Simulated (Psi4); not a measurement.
**C2H5AlN2 (SMILES C#[C][Al]([NH2])[NH2]): CCSD(T)/6-31G(d) (spherical functions, sweep point 4)**

What is the energy change on altering one bond length of C2H5AlN2 at CCSD(T)/6-31G* (spherical functions, sweep point 4)? 

The results are computed with Psi4 1.11.

## 1. Starting point

C2H5AlN2 has 10 atoms, charge 0, and is taken as a singlet. SMILES: `C#[C][Al]([NH2])[NH2]`. The coordinates come from a PBE0-D4/def2-TZVP relaxation.

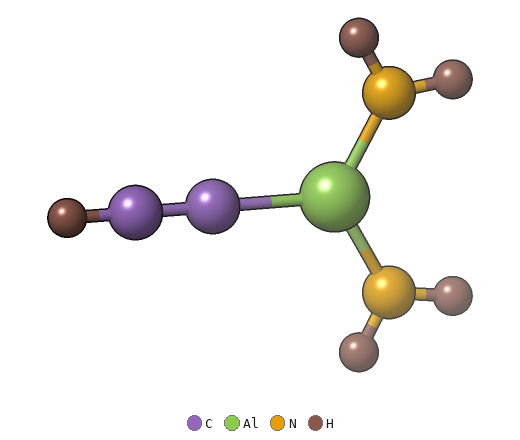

Viewed from a chosen angle; carbon purple, aluminium green, nitrogen amber, hydrogen brown.

## 2. A single-point energy at CCSD(T)/6-31G(d) (spherical functions, sweep point 4)

Input file job.inp:

```
memory 1600 MB

molecule system {
  0 1
  C     -2.368100     1.221100     0.873300
  C     -1.345900     0.693600     0.497800
  Al     0.265700    -0.138000    -0.094200
  N      0.247600    -1.861100    -0.467000
  N      1.722400     0.842900    -0.249900
  H     -3.269100     1.686000     1.204200
  H      1.027400    -2.410800    -0.785900
  H     -0.574800    -2.435200    -0.383700
  H      1.750000     1.827100    -0.041300
  H      2.627700     0.523400    -0.550300
  units angstrom
  symmetry c1
}

set globals {
  basis 6-31G*
  puream true
  scf_type pk
  num_frozen_docc 9
}

result, w = energy('ccsd(t)', return_wfn=True)
print_variables()
```

On the command line:

```console
$ psi4 -i job.inp -o job.out -n 1
```

job.out:

```text
[...]
  Running in c1 symmetry.
[...]
  Nuclear repulsion =  183.107231259528220
[...]
  Multiplicity = 1
[...]
  Nalpha       = 22
  Nbeta        = 22
[...]
    Number of basis functions: 84
[...]
   @RHF iter   1:  -429.24647477791245   -1.43298e+00   8.04985e-03 ADIIS/DIIS
[...]
   @RHF iter  12:  -429.46970259615148   -3.97904e-12   4.34356e-09 DIIS
[...]
    Orbital Energies [Eh]
    ---------------------
    Doubly Occupied:
       1A    -58.438275     2A    -15.513911     3A    -15.513904
       4A    -11.223483     5A    -11.193323     6A     -4.865859
       7A     -3.181342     8A     -3.179614     9A     -3.179570
      10A     -1.101381    11A     -1.090668    12A     -0.996090
      13A     -0.720274    14A     -0.636237    15A     -0.625117
      16A     -0.615255    17A     -0.530097    18A     -0.520563
      19A     -0.409199    20A     -0.381710    21A     -0.378306
      22A     -0.375830
[...]
  @RHF Final Energy:  -429.46970259615148
   => Energetics <=
    Nuclear Repulsion Energy =            183.1072312595282199
    One-Electron Energy =                -955.8138500327935390
    Two-Electron Energy =                 343.2369161771138124
    Total Energy =                       -429.4697025961514782
[...]
 Multipole Moments:
 ------------------------------------------------------------------------------------
     Multipole            Electronic (a.u.)      Nuclear  (a.u.)        Total (a.u.)
 ------------------------------------------------------------------------------------
 L = 1.  Multiply by 2.5417464519 to convert [e a0] to [Debye]
 Dipole X            :         -1.3428930            1.5795629            0.2366699
 Dipole Y            :          0.6925346           -0.8146563           -0.1221216
 Dipole Z            :          0.4935038           -0.5806698           -0.0871660
 Magnitude           :                                                    0.2802218
[...]
      * MP2 total energy                      = -430.089191106811882
[...]
      * CCSD total energy                     = -430.125363049008740
[...]
      * CCSD(T) total energy                  = -430.145279277410566
[...]
```

Wall time 87 s (1 thread of Intel Xeon at 2.50GHz (Skylake/Cascade Lake), shared host); peak memory 0.48 GiB.

## 3. The distorted shape

Input file calc.in:

```
memory 1600 MB

molecule {
  0 1
  C     -2.572519     1.326589     0.948392
  C     -1.345900     0.693600     0.497800
  Al     0.265700    -0.138000    -0.094200
  N      0.247600    -1.861100    -0.467000
  N      1.722400     0.842900    -0.249900
  H     -3.473519     1.791489     1.279292
  H      1.027400    -2.410800    -0.785900
  H     -0.574800    -2.435200    -0.383700
  H      1.750000     1.827100    -0.041300
  H      2.627700     0.523400    -0.550300
  symmetry c1
}

set basis 6-31G*
set puream true
set scf_type pk
set num_frozen_docc 9

e, wfn = energy("ccsd(t)", return_wfn=True)
print_variables()
```

On the command line:

```console
$ psi4 -i calc.in -o calc.out -n 1
```

calc.out:

```text
[...]
  Running in c1 symmetry.
[...]
  Nuclear repulsion =  178.587798335301386
[...]
  Multiplicity = 1
[...]
  Nalpha       = 22
  Nbeta        = 22
[...]
    Number of basis functions: 84
[...]
   @RHF iter   1:  -429.14816320684020   -1.68265e+00   8.12023e-03 DIIS/ADIIS
[...]
   @RHF iter  13:  -429.37900814692256   -1.23350e-11   6.35316e-09 DIIS
[...]
    Orbital Energies [Eh]
    ---------------------
    Doubly Occupied:
       1A    -58.447938     2A    -15.516015     3A    -15.516008
       4A    -11.289649     5A    -11.259751     6A     -4.874368
       7A     -3.189865     8A     -3.188406     9A     -3.188076
      10A     -1.103281    11A     -1.092536    12A     -0.931708
      13A     -0.742792    14A     -0.637158    15A     -0.626880
      16A     -0.612897    17A     -0.532105    18A     -0.524768
      19A     -0.408495    20A     -0.377826    21A     -0.337833
      22A     -0.337120
[...]
  @RHF Final Energy:  -429.37900814692256
   => Energetics <=
    Nuclear Repulsion Energy =            178.5877983353013860
    One-Electron Energy =                -946.4626636079830178
    Two-Electron Energy =                 338.4958571257590734
    Total Energy =                       -429.3790081469225584
[...]
 Multipole Moments:
 ------------------------------------------------------------------------------------
     Multipole            Electronic (a.u.)      Nuclear  (a.u.)        Total (a.u.)
 ------------------------------------------------------------------------------------
 L = 1.  Multiply by 2.5417464519 to convert [e a0] to [Debye]
 Dipole X            :         -1.2755456            1.5067262            0.2311806
 Dipole Y            :          0.6577785           -0.7770694           -0.1192909
 Dipole Z            :          0.4687595           -0.5539137           -0.0851543
 Magnitude           :                                                    0.2737262
[...]
      * MP2 total energy                      = -430.038155268809078
[...]
      * CCSD total energy                     = -430.063755588628453
[...]
      * CCSD(T) total energy                  = -430.090040632002001
[...]
```

It took 89 s on 1 thread of Intel Xeon at 2.50GHz (Skylake/Cascade Lake), shared host; peak memory 0.48 GiB.

## 4. What came out

Level: CCSD(T)/6-31G* (spherical functions, sweep point 4), 9 core orbitals frozen.

| quantity | value |
| --- | --- |
| first shape: total energy | -430.14528 Eh |
| first shape: HOMO energy (Hartree–Fock orbitals) | -10.23 eV |
| first shape: LUMO energy (Hartree–Fock orbitals) | 3.30 eV |
| first shape: HOMO–LUMO gap (Hartree–Fock orbitals) | 13.53 eV |
| first shape: correlation energy (9 core orbitals frozen) | -675.6 mEh |
| first shape: (T) correction | -19.92 mEh |
| first shape: T1 diagnostic | 0.013 |
| distorted shape: total energy | -430.09004 Eh |
| distorted shape: HOMO energy (Hartree–Fock orbitals) | -9.17 eV |
| distorted shape: LUMO energy (Hartree–Fock orbitals) | 2.65 eV |
| distorted shape: HOMO–LUMO gap (Hartree–Fock orbitals) | 11.83 eV |
| distorted shape: correlation energy (9 core orbitals frozen) | -711.0 mEh |
| distorted shape: (T) correction | -26.29 mEh |
| distorted shape: T1 diagnostic | 0.017 |
| energy change with the C1–C2 bond stretched from 1.210 to 1.452 Å | 1.503 eV |

In words: With the C1–C2 bond stretched from 1.210 to 1.452 Å the energy rises by 1.50 eV (145 kJ/mol). The first shape isn't relaxed at this level, so the change isn't measured from a minimum. The triples (first shape) make up 2.9 % of the correlation energy. The triples (distorted shape) make up 3.7 % of the correlation energy.
